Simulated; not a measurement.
# Zn/BN/Cu: the effect of an inserted layer

The clean Zn/BN/Cu junction against two with a changed interface. The lower electrode is Zn hcp(0001), the upper one Cu fcc(111); the barrier is BN zinc blende(111) (whole bilayers). In the first transport cell, after relaxation, the nearest pair of electrode and barrier is Zn–N at 2.06 Å, along the normal, at the lower face and Cu–B at 2.48 Å, at a slant, at the upper one. Added layers are forced onto the same net, whatever their own spacing. All share a net of side 2.613 Å, which strains the lower electrode by -1.8 %, the upper one by +1.8 % and the barrier by +1.8 %, against typed lattice constants near PBE's. The first steps treat the bulk electrodes alone.

Main program and level: unnamed code; PBE DFT, plane waves, PAW files, in the first sound run; inputs show where later runs differ.

## Step 1: Starting point

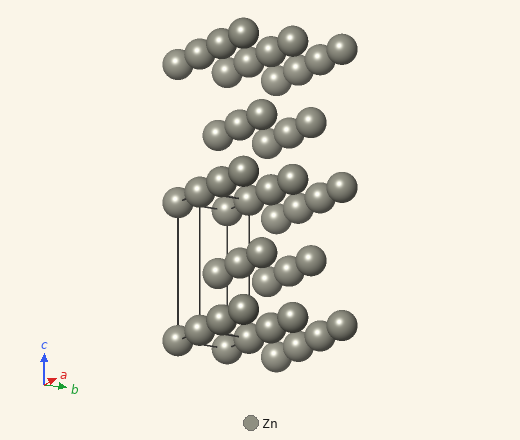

The cell as given, from a free direction (zinc grey). 3×2×2 cells are drawn. Some periodic images of atoms are drawn too.

Coordinates:

```cif
data_structure
_symmetry_space_group_name_H-M 'P 1'
_symmetry_Int_Tables_number 1
_cell_length_a 2.6130
_cell_length_b 2.6130
_cell_length_c 5.0112
_cell_angle_alpha 90.000
_cell_angle_beta 90.000
_cell_angle_gamma 120.000
_cell_volume 29.63
loop_
_atom_site_label
_atom_site_type_symbol
_atom_site_fract_x
_atom_site_fract_y
_atom_site_fract_z
_atom_site_occupancy
Zn1 Zn 0.00000 0.00000 0.00000 1
Zn2 Zn 0.33333 0.66667 0.50000 1
```

## Step 2: Layer spacing of the electrode, 2 atoms, electrode Zn hcp(0001)

The electrode is held to the junction's net and relaxed along the normal; its spacing is used for the ideal lead layers.

File input.yaml:

```yaml
crystal:
  lattice:
    - [2.613, 0.0, 0.0]
    - [-1.3065, 2.2629243801, 0.0]
    - [0.0, 0.0, 5.0112236842]
  atoms:
    - { symbol: Zn, position: [0.0, 0.0, 0.0] }
    - { symbol: Zn, position: [0.3333333333, 0.6666666667, 0.5] }
kpoints:
  mp_grid: { grid: [18, 18, 6] }
scf:
  occupations: { method: fermi_dirac, width: 0.1 }
  max_iter: 150
hamiltonian:
  xc: pbe
relax:
  f_tol: 0.01
  max_steps: 40
  cell: { fix: [a, b, angles] }
```

The run is started by

```
$ dft run input.yaml --threads 4 --pin off --max-ram 12288MiB --backend cpu --events-out ev --progress --plain --runs-dir out
```

Numbers of over 12 decimals in the logs are rounded to 6 here.

The log of the run:

```text
Engine: dft, aarch64-unknown-linux-gnu
Pseudopotentials: kind: paw
Pseudopotential: Zn, paw, valence charge 12, recommended cutoff 420 eV (normal), Zn.paw
Functional definition: PBE
  parameter kappa = 0.804
  parameter beta = 0.066725
  exchange = pbe_x(kappa = kappa, mu = beta*pi^2/3)
  correlation = pbe_c(beta = beta)
Crystal: 2 atoms, lattice volume = 29.631 Å³
Basis set: ecut = 420 eV, 599 PW (Γ), exchange–correlation on 36×36×72 points (8 copies of the dense FFT grid, shifted against one another)
Bands: 16, of which v1, the nominal top of the filled ones, is band 12 counted from 1 (11 counted from 0)
Symmetry: 24 space group operations
Space group: P63/mmc (ITA 194), of the structure as read, at distance tolerance 3.1e-5 Å
k-points: 148 of 1944
Non-local potential: Zn, projectors of the file, l = 0: 2, l = 1: 2, l = 2: 3, l = 3: 1
PAW form: soft (Blöchl's): semilocal exchange-correlation on the pseudo side does not see the compensation charge
PAW one-centre angular grid: Zn, 590 points (default); XC on 64 Gauss nodes
Initial density: superposition of atomic densities (neutral atoms: chi_scale 0, normalization atom), corrected by the library's trained network
Initial wavefunctions: pseudopotential atomic-orbital guess
Functional: x = pbe(κ = 0.804, μ = 0.219515), c = pbe(β = 0.066725)
SCF iter   1: F=—  HF=-6638.062721 eV  |F-HF|=—  |Δ(HF+E_count)|=         —  Δρ=1.19e-3  dr2=3.54e-4  ethr=1.77e-3  ⟨swp⟩=5.1  Hψ=11732  notcnv=0
preconditioner: auto → none  [metal: Δε(μ)=0.079 eV  Ē_g=13.316 eV  σ=0.100 eV  W_gap=0.20  n_scr=4 (ndim 8)  ℏωp=33.4 eV  f_vac=0.000  D(μ)=0.41/eV (n_scr^D=2)  sad-step TF]
SCF iter   2: F=—  HF=-6638.063071 eV  |F-HF|=—  |Δ(HF+E_count)|=   3.50e-4  Δρ=7.80e-4  dr2=1.70e-4  ethr=1.48e-6  ⟨swp⟩=2.2  Hψ=5386  notcnv=0
SCF iter   3: F=—  HF=-6638.063137 eV  |F-HF|=—  |Δ(HF+E_count)|=   6.64e-5  Δρ=1.00e-3  dr2=1.59e-4  ethr=7.07e-7  ⟨swp⟩=2.0  Hψ=4151  notcnv=0
SCF iter   4: F=—  HF=-6638.063060 eV  |F-HF|=—  |Δ(HF+E_count)|=   7.71e-5  Δρ=1.77e-4  dr2=4.85e-6  ethr=6.61e-7  ⟨swp⟩=2.0  Hψ=3874  notcnv=0
SCF iter   5: F=—  HF=-6638.063053 eV  |F-HF|=—  |Δ(HF+E_count)|=   7.42e-6  Δρ=7.41e-5  dr2=8.76e-7  ethr=2.02e-8  ⟨swp⟩=2.1  Hψ=4114  notcnv=0
SCF iter   6: F=—  HF=-6638.063053 eV  |F-HF|=—  |Δ(HF+E_count)|=   2.65e-7  Δρ=3.46e-5  dr2=1.89e-7  ethr=3.65e-9  ⟨swp⟩=2.5  Hψ=4024  notcnv=0
SCF iter   7: F=-6638.063053 eV  HF=-6638.063053 eV  |F-HF|=6.38e-9  |Δ(HF+E_count)|=   7.52e-8  Δρ=6.08e-6  dr2=5.83e-9  ethr=4.17e-10  ⟨swp⟩=4.8  Hψ=9293  notcnv=0
SCF 1 converged in 7 iterations: F = -6638.063053 eV  dr2 = 5.83e-9
  greatest PAW one-centre occupation: 0.981 electrons in one spin orbital (limit 2), on the Zn atom at site 1 (counted from 0), in its partial waves of l = 2
relax step   1: F+E_penalty+E_count = -6638.06305256 eV  Δ(F+E_penalty+E_count) = +0.000e0 eV  max|allowed force component| = 5.551e-17 eV/Å  Δτ_max = 0.0000 Å  P = +2.505 GPa  Ω = 29.631 Å³  fix = [a, b, alpha, beta, gamma]  reactions: a +2.618, b +2.618 GPa  (7 SCF iters, dr2 threshold 1.00e-7 eV, accepted)
Crystal: 2 atoms, lattice volume = 30.092 Å³
Basis set: ecut = 420 eV, 623 PW (Γ), exchange–correlation on 36×36×72 points (8 copies of the dense FFT grid, shifted against one another)
Initial density: handed on by an earlier stage of this run
Initial wavefunctions: those handed on with the density
iter 1 solved again at ethr=2.25e-6 eV; its pass at ethr=3.10e-3 eV (dr2=5.40e-4 eV) is discarded
SCF iter   1: F=—  HF=-6638.067375 eV  |F-HF|=—  |Δ(HF+E_count)|=         —  Δρ=1.31e-3  dr2=4.90e-4  ethr=2.25e-6  ⟨swp⟩=2.1  Hψ=16089  notcnv=0
preconditioner: auto → none  [metal: Δε(μ)=0.079 eV  Ē_g=13.261 eV  σ=0.100 eV  W_gap=0.19  n_scr=4 (ndim 8)  ℏωp=33.2 eV  f_vac=0.000  D(μ)=0.43/eV (n_scr^D=2)]
SCF iter   2: F=—  HF=-6638.067260 eV  |F-HF|=—  |Δ(HF+E_count)|=   1.15e-4  Δρ=6.95e-4  dr2=6.78e-5  ethr=2.04e-6  ⟨swp⟩=2.0  Hψ=3967  notcnv=0
SCF iter   3: F=—  HF=-6638.067214 eV  |F-HF|=—  |Δ(HF+E_count)|=   4.58e-5  Δρ=2.27e-4  dr2=1.78e-5  ethr=2.83e-7  ⟨swp⟩=2.0  Hψ=4046  notcnv=0
SCF iter   4: F=—  HF=-6638.067210 eV  |F-HF|=—  |Δ(HF+E_count)|=   4.07e-6  Δρ=5.81e-5  dr2=9.29e-7  ethr=7.40e-8  ⟨swp⟩=2.1  Hψ=4094  notcnv=0
SCF iter   5: F=-6638.067210 eV  HF=-6638.067210 eV  |F-HF|=4.90e-9  |Δ(HF+E_count)|=   8.51e-8  Δρ=8.30e-6  dr2=2.01e-8  ethr=8.33e-10  ⟨swp⟩=4.5  Hψ=8769  notcnv=0
SCF 2 converged in 5 iterations: F = -6638.067210 eV  dr2 = 2.01e-8
relax step   2: F+E_penalty+E_count = -6638.06720974 eV  Δ(F+E_penalty+E_count) = -4.157e-3 eV  max|allowed force component| = 7.864e-17 eV/Å  Δτ_max = 0.0000 Å  P = +1.665 GPa  Ω = 30.092 Å³  energy of the carried Pulay correction = -3.348e-4 eV  fix = [a, b, alpha, beta, gamma]  reactions: a +2.062, b +2.062 GPa  (5 SCF iters, dr2 threshold 2.00e-7 eV, accepted)
Crystal: 2 atoms, lattice volume = 30.376 Å³
iter 1 solved again at ethr=8.18e-7 eV; its pass at ethr=3.10e-3 eV (dr2=1.96e-4 eV) is discarded
SCF iter   1: F=—  HF=-6638.067908 eV  |F-HF|=—  |Δ(HF+E_count)|=         —  Δρ=7.73e-4  dr2=1.78e-4  ethr=8.18e-7  ⟨swp⟩=2.0  Hψ=16101  notcnv=0
preconditioner: auto → none  [metal: Δε(μ)=0.022 eV  Ē_g=13.202 eV  σ=0.100 eV  W_gap=0.06  n_scr=4 (ndim 8)  ℏωp=33.0 eV  f_vac=0.000  D(μ)=0.45/eV (n_scr^D=2)]
SCF iter   2: F=—  HF=-6638.067860 eV  |F-HF|=—  |Δ(HF+E_count)|=   4.78e-5  Δρ=4.19e-4  dr2=2.50e-5  ethr=7.43e-7  ⟨swp⟩=2.0  Hψ=3959  notcnv=0
SCF iter   3: F=—  HF=-6638.067846 eV  |F-HF|=—  |Δ(HF+E_count)|=   1.39e-5  Δρ=1.37e-4  dr2=6.61e-6  ethr=1.04e-7  ⟨swp⟩=2.0  Hψ=4037  notcnv=0
SCF iter   4: F=—  HF=-6638.067845 eV  |F-HF|=—  |Δ(HF+E_count)|=   1.48e-6  Δρ=3.72e-5  dr2=4.09e-7  ethr=2.76e-8  ⟨swp⟩=2.1  Hψ=4085  notcnv=0
SCF iter   5: F=-6638.067845 eV  HF=-6638.067845 eV  |F-HF|=1.94e-9  |Δ(HF+E_count)|=   2.00e-8  Δρ=5.83e-6  dr2=1.00e-8  ethr=8.33e-10  ⟨swp⟩=4.1  Hψ=8379  notcnv=0
SCF 3 converged in 5 iterations: F = -6638.067845 eV  dr2 = 1.00e-8
  greatest PAW one-centre occupation: 0.982 electrons in one spin orbital (limit 2), on the Zn atom at site 1 (counted from 0), in its partial waves of l = 2
relax step   3: F+E_penalty+E_count = -6638.06784462 eV  Δ(F+E_penalty+E_count) = -6.349e-4 eV  max|allowed force component| = 7.864e-17 eV/Å  Δτ_max = 0.0000 Å  P = +1.204 GPa  Ω = 30.376 Å³  energy of the carried Pulay correction = -5.392e-4 eV  fix = [a, b, alpha, beta, gamma]  reactions: a +1.761, b +1.761 GPa  (5 SCF iters, dr2 threshold 2.00e-7 eV, accepted)
[...]
relax step   4: F+E_penalty+E_count = -6638.06783077 eV  Δ(F+E_penalty+E_count) = +1.385e-5 eV  max|allowed force component| = 2.776e-17 eV/Å  Δτ_max = 0.0000 Å  P = +1.153 GPa  Ω = 30.409 Å³  energy of the carried Pulay correction = -5.627e-4 eV  fix = [a, b, alpha, beta, gamma]  reactions: a +1.727, b +1.727 GPa  (4 SCF iters, dr2 threshold 2.03e-8 eV, accepted)
Initial wavefunctions: pseudopotential atomic-orbital guess (no wavefunctions were taken with the density)
iter 1 solved again at ethr=6.91e-8 eV; its pass at ethr=3.10e-3 eV (dr2=1.66e-5 eV) is discarded
SCF iter   1: F=—  HF=-6638.068098 eV  |F-HF|=—  |Δ(HF+E_count)|=         —  Δρ=4.67e-4  dr2=1.57e-6  ethr=6.91e-8  ⟨swp⟩=3.1  Hψ=18992  notcnv=0
preconditioner: auto → none  [metal: Δε(μ)=0.014 eV  Ē_g=13.185 eV  σ=0.100 eV  W_gap=0.04  n_scr=4 (ndim 8)  ℏωp=33.0 eV  f_vac=0.000  D(μ)=0.45/eV (n_scr^D=2)]
SCF iter   2: F=—  HF=-6638.068319 eV  |F-HF|=—  |Δ(HF+E_count)|=   2.21e-4  Δρ=2.41e-4  dr2=9.03e-7  ethr=6.52e-9  ⟨swp⟩=2.0  Hψ=4063  notcnv=0
SCF iter   3: F=—  HF=-6638.068383 eV  |F-HF|=—  |Δ(HF+E_count)|=   6.43e-5  Δρ=7.63e-5  dr2=2.85e-7  ethr=3.76e-9  ⟨swp⟩=2.0  Hψ=4136  notcnv=0
SCF iter   4: F=—  HF=-6638.068389 eV  |F-HF|=—  |Δ(HF+E_count)|=   5.29e-6  Δρ=1.14e-5  dr2=1.52e-9  ethr=1.19e-9  ⟨swp⟩=2.0  Hψ=3987  notcnv=0
SCF iter   5: F=—  HF=-6638.068389 eV  |F-HF|=—  |Δ(HF+E_count)|=   1.62e-7  Δρ=7.17e-7  dr2=4.47e-11  ethr=6.35e-12  ⟨swp⟩=2.6  Hψ=4243  notcnv=0
SCF iter   6: F=-6638.068389 eV  HF=-6638.068389 eV  |F-HF|=4.55e-12  |Δ(HF+E_count)|=  4.54e-10  Δρ=4.51e-8  dr2=2.50e-13  ethr=1.00e-12  ⟨swp⟩=5.5  Hψ=10631  notcnv=0
SCF 5 converged in 6 iterations: F = -6638.068389 eV  dr2 = 2.50e-13
relax step   5: F+E_penalty+E_count = -6638.06838892 eV  Δ(F+E_penalty+E_count) = -5.581e-4 eV  max|allowed force component| = 5.089e-17 eV/Å  Δτ_max = 0.0000 Å  P = +1.152 GPa  Ω = 30.409 Å³  fix = [a, b, alpha, beta, gamma]  reactions: a +1.726, b +1.726 GPa  stress off target by 2.30e-3 GPa on what of the cell is left free  SCF on the basis re-selected at this cell (its energy is not comparable with the rows above)  (6 SCF iters)
basis re-selected at this cell: Δ(F+E_penalty+E_count) = -5.581e-4 eV, ΔP = -0.001 GPa vs the last step (what re-selecting the basis moved, of the pressure what is left beyond the Pulay correction that the steps carried, after the strain that the cell walked since its last selection, with what the two solves' SCF thresholds leave and, on support functions, any second-order correction that the steps lacked; it is no m [...]
SCF converged after 6 iterations
Free energy (F): -6638.068389 eV
Harris-Foulkes:  -6638.068389 eV  (|F-HF|=4.55e-12)
Internal energy: -6638.053951 eV  (E = F + TS)
E sigma→0 (E₀):  -6638.061170 eV
Entropy (-TS):   -0.014438 eV (-7.219 meV/atom)
Fermi energy:    10.920157 eV
--- Per-component energies (eV) ---
  E_band       = 96.757262
  E_kinetic    = 262.228929
  E_local      = -3088.076648  (includes V_loc(G=0)·N_el)
  E_nonlocal   = 1220.426880
  E_hartree    = 1295.013237
  E_xc         = -275.708558
  E_vxc        = -105.599022  (∫ρ·V_xc dr)
  E_paw        = -3648.888554  (= ΣΔE_a)
  E_vpaw       = -782.248595  (= ΣTr[D̂ρ^β])
  E_aug_tail   = -0.000740  (compensation charges beyond the density's cutoff)
  E_ewald      = -2403.048497
  E_smearing   = -0.014438  (= −TS)
  E_closure    = 0.000000  (closes the sum)
  Σ components = -6638.068389   (vs F -6638.068389, Δ=0.00e0)
--- Forces (eV/Å), atoms counted from 1 ---
  atom   1  Zn    -0.00000000    -0.00000000     0.00000000
  atom   2  Zn     0.00000000     0.00000000     0.00000000
  max |Σ_I F_I| component: 5.55e-17 eV/Å
--- Stress (GPa, compression-positive) ---
        1.726134       0.000000       0.000000
       -0.000000       1.726134       0.000000
        0.000000       0.000000       0.002297
  P = ⅓ Tr σ = 1.1515 GPa (11.515 kbar)
--- Relaxed structure (4 steps of the walk, 4 accepted, 1 SCFs on fresh bases) ---
  F+E_penalty+E_count = -6638.06838892 eV   max|allowed force component| = 5.089e-17 eV/Å   (the final SCF, on the basis selected at the relaxed cell)
  cell:  # Å, volume = 30.4089 Å³
    - [2.613000, 0, 0.0]
    - [-1.306500, 2.262924, 0.0]
    - [0.0, 0.0, 5.142696]
  atoms:
    - { symbol: Zn, position: [9.251858539620032e-18, -5.0885221963063406e-17, 0.0] }
    - { symbol: Zn, position: [0.333333, 0.666667, 0.5] }
```

It took 3.7 s on 4 threads of Arm Neoverse V2, shared host; peak memory 0.36 GiB.

The steps of the relaxation:

```tsv
step	energy less that of the first step (eV)	largest force component (eV/Å)	pressure (GPa)	volume (Å³)
1	0.0000	0.0000	2.51	29.63
2	-0.0042	0.0000	1.66	30.09
3	-0.0048	0.0000	1.20	30.38
4	-0.0048	0.0000	1.15	30.41
5*	-0.0053	0.0000	1.15	30.41
```

Relaxation steps marked * repeat the geometry before them on a plane-wave basis chosen anew for their cell, so energy and pressure can jump there.

Forces are held to the 24 operations that the run works with; a distortion that breaks them can't arise in this run.

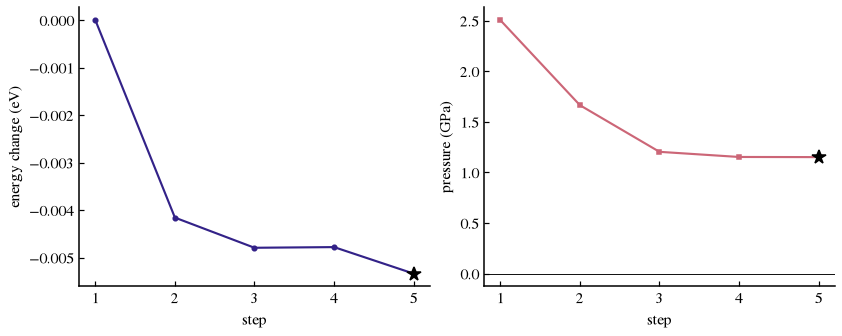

Energy and pressure along the relaxation. Stars mark steps on a basis chosen anew.

```tsv
conventional cell, symmetrised	before	after	change
a (Å)	2.613	2.613	+0.0 %
b (Å)	2.613	2.613	+0.0 %
c (Å)	5.011	5.143	+2.6 %
volume (Å³/atom)	14.82	15.20	+2.6 %
```

Final coordinates:

```cif
data_structure
_symmetry_space_group_name_H-M 'P 1'
_symmetry_Int_Tables_number 1
_cell_length_a 2.6130
_cell_length_b 2.6130
_cell_length_c 5.1427
_cell_angle_alpha 90.000
_cell_angle_beta 90.000
_cell_angle_gamma 120.000
_cell_volume 30.41
loop_
_atom_site_label
_atom_site_type_symbol
_atom_site_fract_x
_atom_site_fract_y
_atom_site_fract_z
_atom_site_occupancy
Zn1 Zn 0.00000 0.00000 0.00000 1
Zn2 Zn 0.33333 0.66667 0.50000 1
```

Numbers from this step:

| Quantity | Value |
| --- | --- |
| free energy | -6638.0684 eV |
| Fermi energy | 10.92 eV |
| pressure | 1.152 GPa |

## Step 3: The strained electrode, 3 atoms, electrode Cu fcc(111)

System of this step: Cu. It takes space group R-3m (No. 166, trigonal). The conventional cell has a = 2.613 Å, b = 2.613 Å, c = 6.208 Å, α = 90.00°, β = 90.00°, γ = 120.00°. Cu has 12 Cu at 2.56 to 2.61 Å nearest.

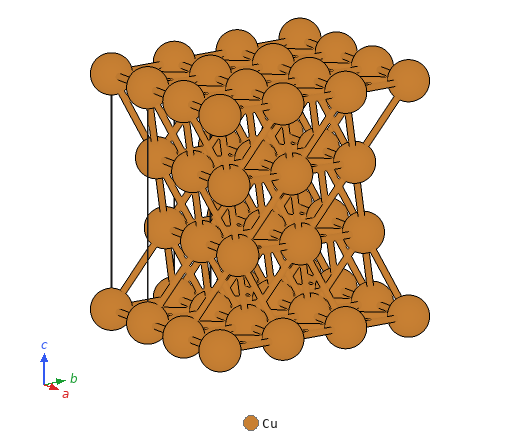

The cell of this step (copper orange). 3×3×1 cells are drawn. Some periodic images of atoms are drawn too.

The electrode is held to the junction's net and relaxed along the normal; its spacing is used for the ideal lead layers.

input.yaml, the sections that differ from step 2:

```yaml
crystal:
  lattice:
    - [2.613, 0.0, 0.0]
    - [-1.3065, 2.2629243801, 0.0]
    - [0.0, 0.0, 6.208123845]
  atoms:
    - { symbol: Cu, position: [0.0, 0.0, 0.0] }
    - { symbol: Cu, position: [0.3333333333, 0.6666666667, 0.3333333333] }
    - { symbol: Cu, position: [0.6666666667, 0.3333333333, 0.6666666667] }
kpoints:
  mp_grid: { grid: [18, 18, 5] }
# scf, hamiltonian, relax: as in step 2
```

The log of the run:

```text
[...]
Crystal: 3 atoms, lattice volume = 36.709 Å³
Basis set: ecut = 420 eV, 759 PW (Γ), exchange–correlation on 36×36×90 points (8 copies of the dense FFT grid, shifted against one another)
Bands: 35, of which v1, the nominal top of the filled ones, is band 29 counted from 1 (28 counted from 0)
Symmetry: 36 space group operations
[...]
k-points: 165 of 1620
[...]
SCF iter   1: F=—  HF=-19875.520435 eV  |F-HF|=—  |Δ(HF+E_count)|=         —  Δρ=6.87e-4  dr2=3.28e-5  ethr=1.77e-3  ⟨swp⟩=5.0  Hψ=18815  notcnv=0  defer=60
[...]
SCF iter   6: F=-19875.520854 eV  HF=-19875.520854 eV  |F-HF|=6.44e-10  |Δ(HF+E_count)|=   6.29e-9  Δρ=1.86e-6  dr2=6.74e-10  ethr=4.48e-11  ⟨swp⟩=2.3  Hψ=17110  notcnv=0
SCF 1 converged in 6 iterations: F = -19875.520854 eV  dr2 = 6.74e-10
[...]
relax step   1: F+E_penalty+E_count = -19875.52085419 eV  Δ(F+E_penalty+E_count) = +0.000e0 eV  max|allowed force component| = 4.279e-27 eV/Å  Δτ_max = 0.0000 Å  P = -2.917 GPa  Ω = 36.709 Å³  fix = [a, b, alpha, beta, gamma]  reactions: a -4.297, b -4.297 GPa  (6 SCF iters, dr2 threshold 1.00e-7 eV, accepted)
Crystal: 3 atoms, lattice volume = 36.698 Å³
[...]
SCF iter   6: F=-19875.520870 eV  HF=-19875.520870 eV  |F-HF|=0.00e0  |Δ(HF+E_count)|=  3.27e-11  Δρ=1.60e-7  dr2=6.61e-12  ethr=1.00e-12  ⟨swp⟩=1.9  Hψ=13328  notcnv=0
SCF 2 converged in 6 iterations: F = -19875.520870 eV  dr2 = 6.61e-12
relax step   2: F+E_penalty+E_count = -19875.52087006 eV  Δ(F+E_penalty+E_count) = -1.587e-5 eV  max|allowed force component| = 2.030e-27 eV/Å  Δτ_max = 0.0000 Å  P = -2.880 GPa  Ω = 36.698 Å³  energy of the carried Pulay correction = +7.803e-6 eV  fix = [a, b, alpha, beta, gamma]  reactions: a -4.274, b -4.274 GPa  (6 SCF iters, dr2 threshold 6.25e-8 eV, accepted)
Crystal: 3 atoms, lattice volume = 36.684 Å³
Basis set: ecut = 420 eV, 747 PW (Γ), exchange–correlation on 36×36×90 points (8 copies of the dense FFT grid, shifted against one another)
[...]
SCF iter   6: F=-19875.520885 eV  HF=-19875.520885 eV  |F-HF|=7.28e-12  |Δ(HF+E_count)|=  8.00e-11  Δρ=2.42e-7  dr2=1.58e-11  ethr=1.00e-12  ⟨swp⟩=1.3  Hψ=15100  notcnv=0
SCF 3 converged in 6 iterations: F = -19875.520885 eV  dr2 = 1.58e-11
relax step   3: F+E_penalty+E_count = -19875.52088482 eV  Δ(F+E_penalty+E_count) = -1.476e-5 eV  max|allowed force component| = 3.059e-28 eV/Å  Δτ_max = 0.0000 Å  P = -2.828 GPa  Ω = 36.684 Å³  energy of the carried Pulay correction = +1.851e-5 eV  fix = [a, b, alpha, beta, gamma]  reactions: a -4.242, b -4.242 GPa  (6 SCF iters, dr2 threshold 2.09e-8 eV, accepted)
[...]
SCF iter   8: F=-19875.520864 eV  HF=-19875.520864 eV  |F-HF|=3.64e-12  |Δ(HF+E_count)|=    0.00e0  Δρ=4.01e-10  dr2=2.38e-17  ethr=1.00e-12  ⟨swp⟩=2.1  Hψ=15792  notcnv=0
SCF 4 converged in 8 iterations: F = -19875.520864 eV  dr2 = 2.38e-17
relax step   4: F+E_penalty+E_count = -19875.52086432 eV  Δ(F+E_penalty+E_count) = +2.050e-5 eV  max|allowed force component| = 3.740e-29 eV/Å  Δτ_max = 0.0000 Å  P = -2.827 GPa  Ω = 36.684 Å³  fix = [a, b, alpha, beta, gamma]  reactions: a -4.241, b -4.241 GPa  stress off target by 1.87e-3 GPa on what of the cell is left free  SCF on the basis re-selected at this cell (its energy is not comparable with the rows above)  (8 SCF iters)
basis re-selected at this cell: Δ(F+E_penalty+E_count) = +2.050e-5 eV, ΔP = +0.001 GPa vs the last step (what re-selecting the basis moved, of the pressure what is left beyond the Pulay correction that the steps carried, after the strain that the cell walked since its last selection, with what the two solves' SCF thresholds leave and, on support functions, any second-order correction that the steps lacked; it is no m [...]
SCF converged after 8 iterations
Free energy (F): -19875.520864 eV
[...]
Internal energy: -19875.491907 eV  (E = F + TS)
E sigma→0 (E₀):  -19875.506385 eV
Entropy (-TS):   -0.028958 eV (-9.653 meV/atom)
Fermi energy:    16.059552 eV
[...]
--- Stress (GPa, compression-positive) ---
       -4.241479      -0.000000       0.000000
       -0.000000      -4.241479      -0.000000
        0.000000      -0.000000       0.001870
  P = ⅓ Tr σ = -2.8270 GPa (-28.270 kbar)
--- Relaxed structure (3 steps of the walk, 3 accepted, 1 SCFs on fresh bases) ---
[...]
cell:  # Å, volume = 36.6842 Å³
    - [2.613000, 0, 0]
    - [-1.306500, 2.262924, 0]
    - [0, 0, 6.203967]
  atoms:
    - { symbol: Cu, position: [0, 0, 0] }
    - { symbol: Cu, position: [0.333333, 0.666667, 0.333333] }
    - { symbol: Cu, position: [0.666667, 0.333333, 0.666667] }
```

It took 7.6 s on 4 threads; peak memory 0.46 GiB; 29 s of CPU time.

Little changed from the start: no atom moved by 0.005 Å and no cell edge by 0.1 %.

This step gave:

```yaml
free_energy: -19875.5209 eV
fermi_energy: 16.06 eV
pressure: -2.827 GPa
```

(Continued in part 2 of 6.)

[Logs are printed without paths, hosts, clocks, repeated set-up lines and the standing remarks that a program may print on its own settings, such as how far it seeks lower states.]

[Hosts, paths, dates, database ids (printed as entryN), source tags and the programs' standing remarks are cut or masked in the printed files.]
